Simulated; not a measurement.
# B2Se: a trial structure relaxed

The task: take a trial cell of B2Se to zero force and stress.

Computed with an electronic-structure code (DFT PBE, scalar-relativistic, plane waves, PAW, unless a step's input says otherwise).

1 further run of the same task is left out (it didn't finish).

### 1 The starting structure

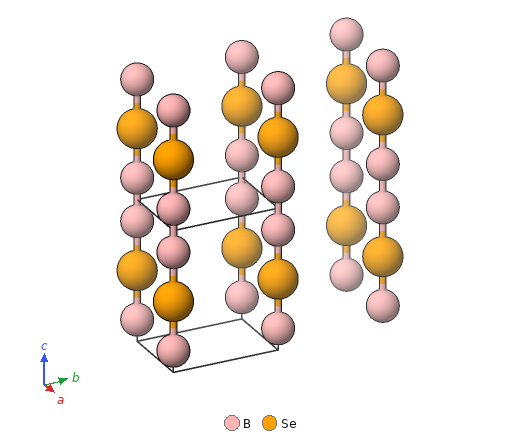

Start, viewed slightly off an axis; boron pink, selenium orange. 1×2×2 cells are drawn. Atoms on the faces are drawn again on the opposite ones.

As a file:

```
CELL_PARAMETERS angstrom
3.78053 0.00000 0.00000
-1.89027 3.27404 0.00000
0.00000 0.00000 3.75341
ATOMIC_POSITIONS crystal
B 0.00000 0.00000 0.84706
B 0.00000 0.00000 0.15294
Se 0.00000 0.00000 0.50000
```

Recipe of the guess: random cell by space group and Wyckoff sites (P6/mmm, No. 191). The dimensions are guesses.

### 2 A first look at the guess

The input, input.yaml:

```yaml
crystal:
  lattice:
    - [3.78053313, 0.0, 0.0]
    - [-1.89026656, 3.27403773, 0.0]
    - [0.0, 0.0, 3.75340706]
  atoms:
    - { symbol: B, position: [0.0, 0.0, 0.84705858] }
    - { symbol: B, position: [0.0, 0.0, 0.15294142] }
    - { symbol: Se, position: [0.0, 0.0, 0.5] }
basis:
  ecutwfc: 420
kpoints:
  mp_grid: { grid: [6, 6, 4] }
hamiltonian:
  xc: pbe
scf:
  occupations: { method: gaussian, width: 0.1 }
  lower_state_search: "off"
output:
  forces: true
  stress: true
  eigenvalues: true
```

Command:

```console
$ dft run input.yaml --threads 1 --pin off --max-ram 2560MiB --backend cpu --events-out ev --progress --plain --runs-dir out
```

The log of the run, cut to the lines that bear on the results:

```text
Warning: RAYON_NUM_THREADS=1 ignored (pool sized by the plan → 1); use --threads N
[...]
Pseudopotentials: kind: paw
Pseudopotential: B, paw, valence charge 3, recommended cutoff 420 eV (normal), B.paw
Pseudopotential: Se, paw, valence charge 16, recommended cutoff 420 eV (normal), Se.paw
Functional definition: PBE
[...]
Crystal: 3 atoms, lattice volume = 46.458 Å³
Basis set: ecut = 420 eV, 889 PW (Γ), exchange–correlation on 54×54×54 points (8 copies of the dense FFT grid, shifted against one another)
Bands: 15, of which v1, the nominal top of the filled ones, is band 11 counted from 1 (10 counted from 0)
Symmetry: 24 space group operations
Space group: P6/mmm (ITA 191), of the structure as read, at distance tolerance 3.6e-5 Å
[...]
SCF converged after 7 iterations
Free energy (F): -5757.020471 eV
[...]
E sigma→0 (E₀):  -5757.015733 eV
Entropy (-TS):   -0.009475 eV (-3.158 meV/atom)
Fermi energy:    6.286485 eV
[...]
--- Forces (eV/Å), atoms counted from 1 ---
  atom   1  B     -0.00000000     0.00000000    19.20637639
  atom   2  B      0.00000000     0.00000000   -19.20637639
  atom   3  Se     0.00000000    -0.00000000     0.00000000
[...]
--- Stress (GPa, compression-positive) ---
       -0.750934      -0.000000       0.000000
       -0.000000      -0.750934       0.000000
        0.000000       0.000000     536.059304
  P = ⅓ Tr σ = 178.1858 GPa (1781.858 kbar)
--- Band table (eV; the first three rows and the last of 21) ---
  k-point 0: bands = ["-44.4300", "-43.7437", "-43.7437", "-43.3167", "-43.3167", "-11.7179", "-3.3077", "-0.4784", "0.3184", "0.3184", "9.5951", "11.3002", "11.3002", "11.6036", "11.6036"]
[...]
```

It took 2.1 s on 1 thread of Arm Neoverse N1, shared host; peak memory 0.29 GiB.

Read-out: pressure 178.2 GPa, largest force 19.21 eV/Å, gap on this mesh none (metal). A cheap, loose relaxation comes first.

### 3 Coarse relaxation

Edit input.yaml of step 2 so:

```diff
@@ -22 +22,6 @@
   eigenvalues: true
+relax:
+  adjacent_minimum: "off"
+  f_tol: 0.04
+  max_steps: 70
+  cell: { stress_tol: 0.4 }
```

Command:

```console
$ dft run input.yaml --threads 1 --pin off --max-ram 2560MiB --backend cpu --events-out ev --progress --plain --runs-dir out
```

The log of the run:

```text
Warning: RAYON_NUM_THREADS=1 ignored (pool sized by the plan → 1); use --threads N
Engine: dft, aarch64-unknown-linux-gnu
[... 4 set-up lines as earlier in the session ...]
  parameter kappa = 0.804
  parameter beta = 0.06672455060314922
  exchange = pbe_x(kappa = kappa, mu = beta*pi^2/3)
  correlation = pbe_c(beta = beta)
Crystal: 3 atoms, lattice volume = 46.458 Å³
Basis set: ecut = 420 eV, 889 PW (Γ), exchange–correlation on 54×54×54 points (8 copies of the dense FFT grid, shifted against one another)
Bands: 15, of which v1, the nominal top of the filled ones, is band 11 counted from 1 (10 counted from 0)
[... 2 set-up lines as earlier in the session ...]
k-points: 21 of 144
Non-local potential: B, projectors of the file, l = 0: 2, l = 1: 2, l = 2: 1
Non-local potential: Se, projectors of the file, l = 0: 2, l = 1: 2, l = 2: 3, l = 3: 1
PAW form: soft (Blöchl's): semilocal exchange-correlation on the pseudo side does not see the compensation charge
PAW one-centre angular grid: B, 110 points (default); XC on 64 Gauss nodes
PAW one-centre angular grid: Se, 590 points (default); XC on 64 Gauss nodes
Initial density: superposition of atomic densities (neutral atoms: chi_scale 0, normalization atom), corrected by the library's trained network
Initial wavefunctions: pseudopotential atomic-orbital guess
Functional: x = pbe(κ = 0.804, μ = 0.2195149727645171), c = pbe(β = 0.06672455060314922)
SCF iter   1: F=—  HF=-5757.093078 eV  |F-HF|=—  |Δ(HF+E_count)|=         —  Δρ=2.17e-2  dr2=2.47e-1  ethr=1.77e-3  ⟨swp⟩=5.4  Hψ=1769  notcnv=0
preconditioner: auto → LDOS  [insulator: Δε(μ)=0.418 eV  Ē_g=13.612 eV  σ=0.100 eV  W_gap=0.59  n_scr=8 (ndim 8)  ℏωp=18.9 eV  f_vac=0.130  D(μ)=1.90/eV (n_scr^D=20)  ε∞_Penn≈2.9  β→1.0]
SCF iter   2: F=—  HF=-5757.024783 eV  |F-HF|=—  |Δ(HF+E_count)|=   6.83e-2  Δρ=8.80e-3  dr2=3.32e-2  ethr=1.12e-3  ⟨swp⟩=2.6  Hψ=688  notcnv=0  defer=8
SCF iter   3: F=—  HF=-5757.022662 eV  |F-HF|=—  |Δ(HF+E_count)|=   2.12e-3  Δρ=3.43e-3  dr2=7.54e-3  ethr=1.51e-4  ⟨swp⟩=2.1  Hψ=485  notcnv=0  defer=8
SCF iter   4: F=—  HF=-5757.020504 eV  |F-HF|=—  |Δ(HF+E_count)|=   2.16e-3  Δρ=5.36e-4  dr2=2.19e-4  ethr=3.43e-5  ⟨swp⟩=2.0  Hψ=432  notcnv=0  defer=8
SCF iter   5: F=—  HF=-5757.020476 eV  |F-HF|=—  |Δ(HF+E_count)|=   2.81e-5  Δρ=1.38e-4  dr2=7.02e-6  ethr=9.94e-7  ⟨swp⟩=2.0  Hψ=545  notcnv=0  defer=8
SCF iter   6: F=—  HF=-5757.020470 eV  |F-HF|=—  |Δ(HF+E_count)|=   5.17e-6  Δρ=5.21e-5  dr2=8.81e-7  ethr=3.19e-8  ⟨swp⟩=2.1  Hψ=542  notcnv=0  defer=8
SCF iter   7: F=-5757.020471 eV  HF=-5757.020471 eV  |F-HF|=1.46e-9  |Δ(HF+E_count)|=   2.00e-7  Δρ=1.11e-5  dr2=4.86e-8  ethr=4.55e-10  ⟨swp⟩=6.2  Hψ=1822  notcnv=0
SCF 1 converged in 7 iterations: F = -5757.020471 eV  dr2 = 4.86e-8
relax step   1: F+E_penalty+E_count = -5757.02047068 eV  Δ(F+E_penalty+E_count) = +0.000e0 eV  max|allowed force component| = 1.921e1 eV/Å  Δτ_max = 0.0000 Å  P = +178.186 GPa  Ω = 46.458 Å³  (7 SCF iters, dr2 threshold 1.00e-7 eV, accepted)
Crystal: 3 atoms, lattice volume = 48.738 Å³
Basis set: ecut = 420 eV, 937 PW (Γ), exchange–correlation on 54×54×54 points (8 copies of the dense FFT grid, shifted against one another)
Initial density: handed on by an earlier stage of this run
Initial wavefunctions: those handed on with the density
iter 1 solved again at ethr=1.75e-3 eV; its pass at ethr=3.10e-3 eV (dr2=3.85e-1 eV) is discarded
SCF iter   1: F=—  HF=-5764.170909 eV  |F-HF|=—  |Δ(HF+E_count)|=         —  Δρ=2.56e-2  dr2=3.99e-1  ethr=1.75e-3  ⟨swp⟩=1.0  Hψ=2216  notcnv=0
preconditioner: auto → LDOS  [insulator: Δε(μ)=0.483 eV  Ē_g=12.864 eV  σ=0.100 eV  W_gap=0.59  n_scr=8 (ndim 8)  ℏωp=18.4 eV  f_vac=0.106  D(μ)=1.87/eV (n_scr^D=20)  ε∞_Penn≈3.1  β→1.0]
SCF iter   2: F=—  HF=-5764.016431 eV  |F-HF|=—  |Δ(HF+E_count)|=   1.54e-1  Δρ=9.48e-3  dr2=2.93e-2  ethr=1.75e-3  ⟨swp⟩=3.8  Hψ=735  notcnv=0
SCF iter   3: F=—  HF=-5764.015326 eV  |F-HF|=—  |Δ(HF+E_count)|=   1.11e-3  Δρ=2.78e-3  dr2=5.05e-3  ethr=1.33e-4  ⟨swp⟩=2.0  Hψ=790  notcnv=0  defer=8
SCF iter   4: F=—  HF=-5764.013495 eV  |F-HF|=—  |Δ(HF+E_count)|=   1.83e-3  Δρ=1.54e-3  dr2=1.96e-3  ethr=2.30e-5  ⟨swp⟩=2.0  Hψ=561  notcnv=0  defer=8
SCF iter   5: F=—  HF=-5764.012907 eV  |F-HF|=—  |Δ(HF+E_count)|=   5.88e-4  Δρ=3.87e-4  dr2=1.27e-4  ethr=8.93e-6  ⟨swp⟩=2.5  Hψ=485  notcnv=0  defer=8
SCF iter   6: F=—  HF=-5764.012876 eV  |F-HF|=—  |Δ(HF+E_count)|=   3.15e-5  Δρ=7.34e-5  dr2=4.32e-6  ethr=5.78e-7  ⟨swp⟩=2.3  Hψ=441  notcnv=0  defer=8
SCF iter   7: F=-5764.012874 eV  HF=-5764.012875 eV  |F-HF|=8.42e-8  |Δ(HF+E_count)|=   1.27e-6  Δρ=1.15e-5  dr2=1.40e-7  ethr=1.36e-9  ⟨swp⟩=6.7  Hψ=1959  notcnv=0
SCF 2 converged in 7 iterations: F = -5764.012874 eV  dr2 = 1.40e-7
relax step   2: F+E_penalty+E_count = -5764.01287444 eV  Δ(F+E_penalty+E_count) = -6.992e0 eV  max|allowed force component| = 4.332e0 eV/Å  Δτ_max = 0.0214 Å  P = +126.669 GPa  Ω = 48.738 Å³  energy of the carried Pulay correction = -2.165e-3 eV  (7 SCF iters, dr2 threshold 3.00e-7 eV, accepted)
Crystal: 3 atoms, lattice volume = 51.000 Å³
Basis set: ecut = 420 eV, 1009 PW (Γ), exchange–correlation on 54×54×54 points (8 copies of the dense FFT grid, shifted against one another)
iter 1 solved again at ethr=2.01e-3 eV; its pass at ethr=3.10e-3 eV (dr2=4.42e-1 eV) is discarded
SCF iter   1: F=—  HF=-5768.775535 eV  |F-HF|=—  |Δ(HF+E_count)|=         —  Δρ=2.42e-2  dr2=4.58e-1  ethr=2.01e-3  ⟨swp⟩=1.0  Hψ=2171  notcnv=0
preconditioner: auto → LDOS  [insulator: Δε(μ)=0.507 eV  Ē_g=12.528 eV  σ=0.100 eV  W_gap=0.59  n_scr=8 (ndim 8)  ℏωp=18.0 eV  f_vac=0.081  D(μ)=1.86/eV (n_scr^D=20)  ε∞_Penn≈3.1  β→1.0]
SCF iter   2: F=—  HF=-5768.603915 eV  |F-HF|=—  |Δ(HF+E_count)|=   1.72e-1  Δρ=8.93e-3  dr2=3.06e-2  ethr=2.01e-3  ⟨swp⟩=3.0  Hψ=597  notcnv=0
SCF iter   3: F=—  HF=-5768.607669 eV  |F-HF|=—  |Δ(HF+E_count)|=   3.75e-3  Δρ=2.79e-3  dr2=6.06e-3  ethr=1.39e-4  ⟨swp⟩=2.0  Hψ=776  notcnv=0  defer=8
SCF iter   4: F=—  HF=-5768.605889 eV  |F-HF|=—  |Δ(HF+E_count)|=   1.78e-3  Δρ=1.17e-3  dr2=1.19e-3  ethr=2.75e-5  ⟨swp⟩=2.0  Hψ=562  notcnv=0  defer=8
SCF iter   5: F=—  HF=-5768.604996 eV  |F-HF|=—  |Δ(HF+E_count)|=   8.93e-4  Δρ=3.03e-4  dr2=2.62e-5  ethr=5.41e-6  ⟨swp⟩=2.0  Hψ=538  notcnv=0  defer=8
SCF iter   6: F=—  HF=-5768.605016 eV  |F-HF|=—  |Δ(HF+E_count)|=   2.00e-5  Δρ=4.94e-5  dr2=9.98e-7  ethr=1.19e-7  ⟨swp⟩=2.1  Hψ=438  notcnv=0  defer=8
SCF iter   7: F=-5768.605016 eV  HF=-5768.605016 eV  |F-HF|=8.05e-8  |Δ(HF+E_count)|=   6.34e-7  Δρ=7.98e-6  dr2=4.11e-8  ethr=1.36e-9  ⟨swp⟩=8.2  Hψ=1730  notcnv=0
SCF 3 converged in 7 iterations: F = -5768.605016 eV  dr2 = 4.11e-8
relax step   3: F+E_penalty+E_count = -5768.60501634 eV  Δ(F+E_penalty+E_count) = -4.592e0 eV  max|allowed force component| = 2.334e0 eV/Å  Δτ_max = 0.0005 Å  P = +90.454 GPa  Ω = 51.000 Å³  energy of the carried Pulay correction = -4.213e-3 eV  (7 SCF iters, dr2 threshold 3.00e-7 eV, accepted)
[... from here on, the SCF cycles and remarks between the steps are left out ...]
relax step   4: F+E_penalty+E_count = -5771.83078655 eV  Δ(F+E_penalty+E_count) = -3.226e0 eV  max|allowed force component| = 7.371e-1 eV/Å  Δτ_max = 0.0006 Å  P = +62.479 GPa  Ω = 53.256 Å³  energy of the carried Pulay correction = -6.163e-3 eV  (7 SCF iters, dr2 threshold 3.00e-7 eV, accepted)
relax step   5: F+E_penalty+E_count = -5774.00217333 eV  Δ(F+E_penalty+E_count) = -2.171e0 eV  max|allowed force component| = 2.643e-1 eV/Å  Δτ_max = 0.0012 Å  P = +41.008 GPa  Ω = 55.510 Å³  energy of the carried Pulay correction = -8.026e-3 eV  (7 SCF iters, dr2 threshold 3.00e-7 eV, accepted)
relax step   6: F+E_penalty+E_count = -5775.37114147 eV  Δ(F+E_penalty+E_count) = -1.369e0 eV  max|allowed force component| = 1.704e-1 eV/Å  Δτ_max = 0.0015 Å  P = +24.362 GPa  Ω = 57.779 Å³  energy of the carried Pulay correction = -9.821e-3 eV  (7 SCF iters, dr2 threshold 3.00e-7 eV, accepted)
relax step   7: F+E_penalty+E_count = -5776.12615411 eV  Δ(F+E_penalty+E_count) = -7.550e-1 eV  max|allowed force component| = 4.311e-2 eV/Å  Δτ_max = 0.0004 Å  P = +11.278 GPa  Ω = 59.818 Å³  energy of the carried Pulay correction = -1.137e-2 eV  (7 SCF iters, dr2 threshold 3.00e-7 eV, accepted)
relax step   8: F+E_penalty+E_count = -5776.36269481 eV  Δ(F+E_penalty+E_count) = -2.365e-1 eV  max|allowed force component| = 9.182e-2 eV/Å  Δτ_max = 0.0005 Å  P = +2.264 GPa  Ω = 63.064 Å³  energy of the carried Pulay correction = -1.372e-2 eV  (7 SCF iters, dr2 threshold 3.00e-7 eV, accepted)
relax step   9: F+E_penalty+E_count = -5776.37615662 eV  Δ(F+E_penalty+E_count) = -1.346e-2 eV  max|allowed force component| = 2.805e-2 eV/Å  Δτ_max = 0.0010 Å  P = -0.068 GPa  Ω = 63.017 Å³  energy of the carried Pulay correction = -1.369e-2 eV  (7 SCF iters, dr2 threshold 3.00e-7 eV, accepted)
relax step  10: F+E_penalty+E_count = -5776.51813227 eV  Δ(F+E_penalty+E_count) = -1.420e-1 eV  max|allowed force component| = 1.222e-1 eV/Å  Δτ_max = 0.0000 Å  P = +1.552 GPa  Ω = 63.017 Å³  stress off target by 3.30e0 GPa  SCF on the basis re-selected at this cell (its energy is not comparable with the rows above)  (7 SCF iters)
relax step  11: F+E_penalty+E_count = -5776.52661046 eV  Δ(F+E_penalty+E_count) = -8.478e-3 eV  max|allowed force component| = 5.302e-2 eV/Å  Δτ_max = 0.0008 Å  P = +0.232 GPa  Ω = 66.072 Å³  energy of the carried Pulay correction = -1.739e-3 eV  (6 SCF iters, dr2 threshold 3.00e-7 eV, accepted)
relax step  12: F+E_penalty+E_count = -5776.52652813 eV  Δ(F+E_penalty+E_count) = +8.234e-5 eV  max|allowed force component| = 1.357e-2 eV/Å  Δτ_max = 0.0004 Å  P = +0.011 GPa  Ω = 66.694 Å³  energy of the carried Pulay correction = -2.158e-3 eV  (5 SCF iters, dr2 threshold 3.00e-7 eV, accepted)
iter 1 solved again at ethr=9.84e-8 eV; its pass at ethr=3.10e-3 eV (dr2=2.16e-5 eV) is discarded
SCF iter   1: F=—  HF=-5776.520547 eV  |F-HF|=—  |Δ(HF+E_count)|=         —  Δρ=5.76e-4  dr2=7.63e-6  ethr=9.84e-8  ⟨swp⟩=3.2  Hψ=2566  notcnv=0
preconditioner: auto → LDOS  [insulator: Δε(μ)=0.175 eV  Ē_g=9.804 eV  σ=0.100 eV  W_gap=0.57  n_scr=20 (ndim 8)  ℏωp=15.8 eV  f_vac=0.020  D(μ)=1.90/eV (n_scr^D=20)  ε∞_Penn≈3.6  β→1.0]
SCF iter   2: F=—  HF=-5776.528776 eV  |F-HF|=—  |Δ(HF+E_count)|=   8.23e-3  Δρ=3.50e-5  dr2=1.50e-6  ethr=3.47e-8  ⟨swp⟩=2.3  Hψ=480  notcnv=0
SCF iter   3: F=—  HF=-5776.528775 eV  |F-HF|=—  |Δ(HF+E_count)|=   9.78e-7  Δρ=1.68e-5  dr2=2.61e-7  ethr=6.80e-9  ⟨swp⟩=2.1  Hψ=429  notcnv=0
SCF iter   4: F=—  HF=-5776.528777 eV  |F-HF|=—  |Δ(HF+E_count)|=   2.10e-6  Δρ=5.47e-6  dr2=2.98e-8  ethr=1.19e-9  ⟨swp⟩=2.6  Hψ=539  notcnv=0
SCF iter   5: F=—  HF=-5776.528777 eV  |F-HF|=—  |Δ(HF+E_count)|=   2.67e-8  Δρ=2.29e-6  dr2=3.96e-9  ethr=1.36e-10  ⟨swp⟩=2.0  Hψ=535  notcnv=0
SCF iter   6: F=-5776.528777 eV  HF=-5776.528777 eV  |F-HF|=2.08e-10  |Δ(HF+E_count)|=   1.88e-8  Δρ=5.48e-7  dr2=2.40e-10  ethr=8.73e-12  ⟨swp⟩=5.8  Hψ=1360  notcnv=0
SCF 13 converged in 6 iterations: F = -5776.528777 eV  dr2 = 2.40e-10
relax step  13: F+E_penalty+E_count = -5776.52877681 eV  Δ(F+E_penalty+E_count) = -2.249e-3 eV  max|allowed force component| = 1.355e-2 eV/Å  Δτ_max = 0.0000 Å  P = +0.010 GPa  Ω = 66.694 Å³  stress off target by 2.12e-2 GPa  SCF on the basis re-selected at this cell (its energy is not comparable with the rows above)  (6 SCF iters)
basis re-selected at this cell: Δ(F+E_penalty+E_count) = -2.249e-3 eV, ΔP = -0.002 GPa vs the last step (what re-selecting the basis moved, of the pressure what is left beyond the Pulay correction that the steps carried, after the strain that the cell walked since its last selection, with what the two solves' SCF thresholds leave and, on support functions, any second-order correction that the steps lacked; it is no measure of the basis error at this ecutwfc). This SCF's stress stands 2.12e-2 GPa from its target on what of the cell is left free (relax.cell.stress_tol is 4.00e-1 GPa) and its largest allowed force component is 1.35e-2 eV/Å (relax.f_tol is 4.00e-2 eV/Å): within both
SCF converged after 6 iterations
Free energy (F): -5776.528777 eV
Harris-Foulkes:  -5776.528777 eV  (|F-HF|=2.08e-10)
Internal energy: -5776.519290 eV  (E = F + TS)
E sigma→0 (E₀):  -5776.524033 eV
Entropy (-TS):   -0.009487 eV (-3.162 meV/atom)
Fermi energy:    3.439869 eV
--- Per-component energies (eV) ---
  E_band       = -494.879572
  E_kinetic    = 208.014012
  E_local      = -3272.647092  (includes V_loc(G=0)·N_el)
  E_nonlocal   = -570.781490
  E_hartree    = 1547.327769
  E_xc         = -163.207852
  E_vxc        = -167.376482  (∫ρ·V_xc dr)
  E_paw        = -2068.919578  (= ΣΔE_a)
  E_vpaw       = 213.256746  (= ΣTr[D̂ρ^β])
  E_aug_tail   = -0.000624  (compensation charges beyond the density's cutoff)
  E_ewald      = -1456.304435
  E_smearing   = -0.009487  (= −TS)
  E_closure    = -0.000000  (closes the sum)
  Σ components = -5776.528777   (vs F -5776.528777, Δ=0.00e0)
--- Forces (eV/Å), atoms counted from 1 ---
  atom   1  B     -0.00000000    -0.00000000     0.01354772
  atom   2  B      0.00000000     0.00000000    -0.01354772
  atom   3  Se    -0.00000000    -0.00000000     0.00000000
  max |Σ_I F_I| component: 4.21e-30 eV/Å
--- Stress (GPa, compression-positive) ---
        0.021162       0.000000       0.000000
        0.000000       0.021162      -0.000000
        0.000000      -0.000000      -0.013541
  P = ⅓ Tr σ = 0.0096 GPa (0.096 kbar)
--- Band table (eV; the first three rows and the last of 21) ---
  k-point 0: bands = ["-45.7564", "-45.6685", "-45.6685", "-45.6224", "-45.6224", "-12.1789", "-5.5381", "-4.2824", "0.4722", "0.4722", "5.7795", "5.7795", "6.0491", "7.3232", "7.3232"]
  k-point 1: bands = ["-45.7564", "-45.6685", "-45.6685", "-45.6224", "-45.6224", "-12.1436", "-6.2430", "-3.2830", "0.7163", "0.7163", "4.2559", "4.2559", "5.2835", "7.4007", "9.3211"]
  k-point 2: bands = ["-45.7564", "-45.6685", "-45.6685", "-45.6224", "-45.6224", "-12.1070", "-6.6541", "-2.5130", "1.0689", "1.0689", "3.2811", "3.2811", "4.4532", "7.5292", "9.2721"]
  k-point 20: bands = ["-45.7562", "-45.6686", "-45.6686", "-45.6222", "-45.6222", "-11.7432", "-6.1421", "-2.3043", "-0.5686", "-0.5686", "1.7463", "1.7463", "5.1400", "9.9997", "9.9997"]
--- Relaxed structure (11 steps of the walk, 11 accepted, 2 SCFs on fresh bases) ---
  F+E_penalty+E_count = -5776.52877681 eV   max|allowed force component| = 1.355e-2 eV/Å   (the final SCF, on the basis selected at the relaxed cell)
  cell:  # Å, volume = 66.6939 Å³
    - [3.887477859237178, -2.9684124677948628e-9, 0.0]
    - [-1.9437389270478684, 3.3666545842331486, 0.0]
    - [0.0, 0.0, 5.095885316125476]
  atoms:
    - { symbol: B, position: [-6.693700508871904e-37, 9.155394106457257e-38, 0.8523802165519544] }
    - { symbol: B, position: [5.246038561830074e-37, 4.936732152676421e-37, 0.14761978344804533] }
    - { symbol: Se, position: [1.4476619470418276e-37, -5.852271563322147e-37, 0.49999999999999994] }
```

Wall time 31 s (1 thread of Arm Neoverse N1, shared host); peak memory 0.32 GiB.

The steps of the relaxation:

| step | E - E(step 1) (eV/cell) | largest force component (eV/Å) | pressure (GPa) | volume (Å³) |
| --- | --- | --- | --- | --- |
| 1 | 0.0000 | 19.2064 | 178.19 | 46.46 |
| 2 | -6.9924 | 4.3317 | 126.67 | 48.74 |
| 3 | -11.5845 | 2.3342 | 90.45 | 51.00 |
| 4 | -14.8103 | 0.7371 | 62.48 | 53.26 |
| 5 | -16.9817 | 0.2643 | 41.01 | 55.51 |
| 6 | -18.3507 | 0.1704 | 24.36 | 57.78 |
| 7 | -19.1057 | 0.0431 | 11.28 | 59.82 |
| 8 | -19.3422 | 0.0918 | 2.26 | 63.06 |
| 9 | -19.3557 | 0.0281 | -0.07 | 63.02 |
| 10 | -19.4977 | 0.1222 | 1.55 | 63.02 |
| 11 | -19.5061 | 0.0530 | 0.23 | 66.07 |
| 12 | -19.5061 | 0.0136 | 0.01 | 66.69 |
| 13 | -19.5083 | 0.0135 | 0.01 | 66.69 |

Step 1 is the start. Steps 10, 13 each repeat the geometry before them on a plane-wave basis chosen anew, so the energy can jump there without any move.

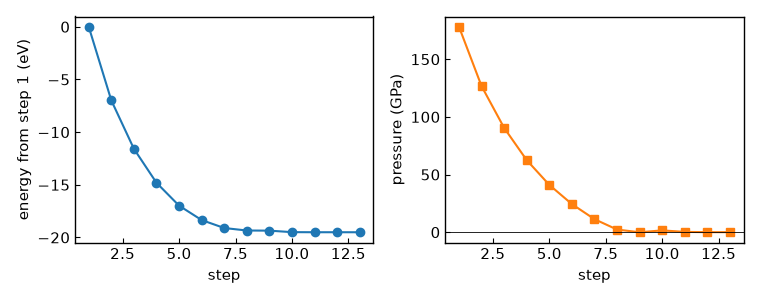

Energy and pressure along the relaxation.

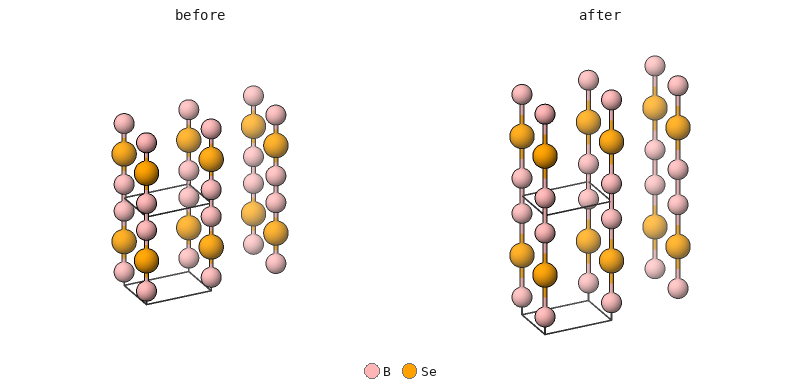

Before and after, at one scale.

|  | before | after | change |
| --- | --- | --- | --- |
| a (Å) | 3.781 | 3.887 | +2.8 % |
| b (Å) | 3.781 | 3.887 | +2.8 % |
| c (Å) | 3.753 | 5.096 | +35.8 % |
| volume (Å³/atom) | 15.49 | 22.23 | +43.6 % |
| shortest distance (Å) | 1.148 | 1.505 | +31.0 % |
| space group (0.01 Å) | P6/mmm | P6/mmm | same |

The end holds layers, chains or molecules that no bond joins, and this functional has no dispersion term, so the space between them comes out too large.

Forces and stress were held to the start's 24 operations: a distortion of lower symmetry was not tested.

(Part 1 of 3 ends here.)
